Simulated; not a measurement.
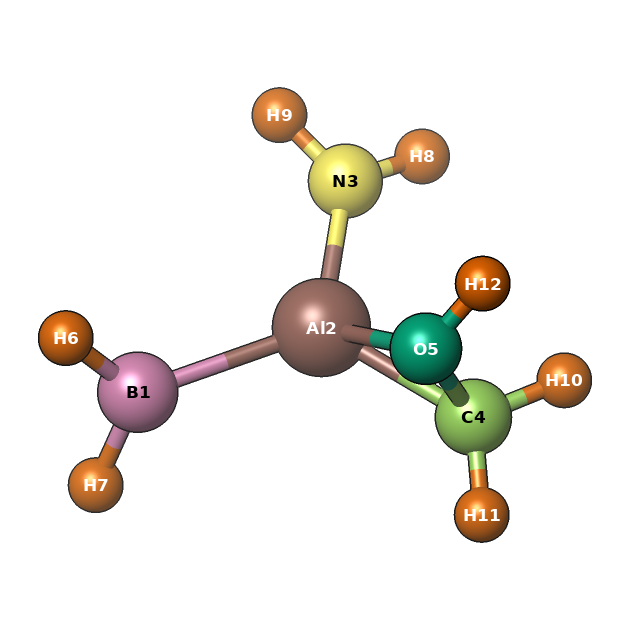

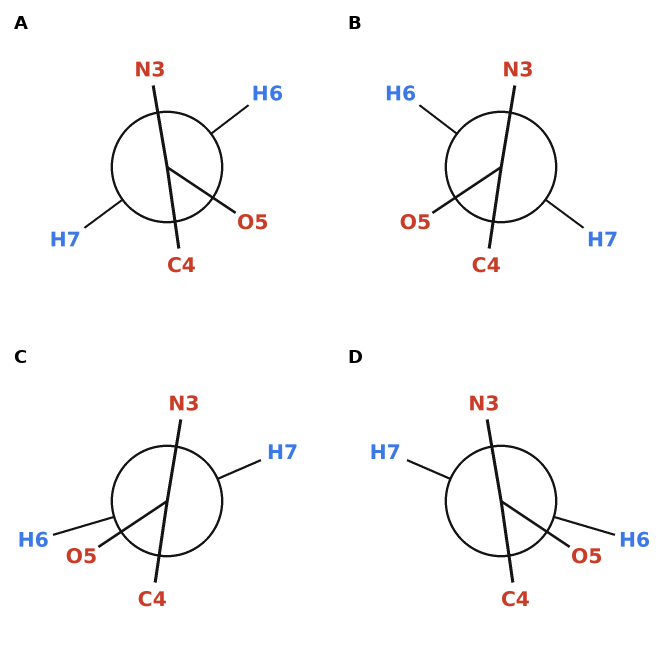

Depth is shown by fading: the farther an atom, the more it takes the colour of the background. Bonds that would overlap in a projection are set slightly apart. The geometry was computed by an optimisation with PBE0-D4/def2-TZVP. No frequency run is at hand to confirm it as a minimum.

Which Newman projection shows the view along Al2–B1, with Al2 in front?

Answer. B. The torsion angle O5–Al2–B1–H6 is 71°, synclinal (gauche).

Timing: the PBE0-D4/def2-TZVP relaxation behind this (12 atoms in its input) took 3.4 min (wall time) on 4 threads of Arm Neoverse V1. The host was shared with other jobs. The program was a development build.
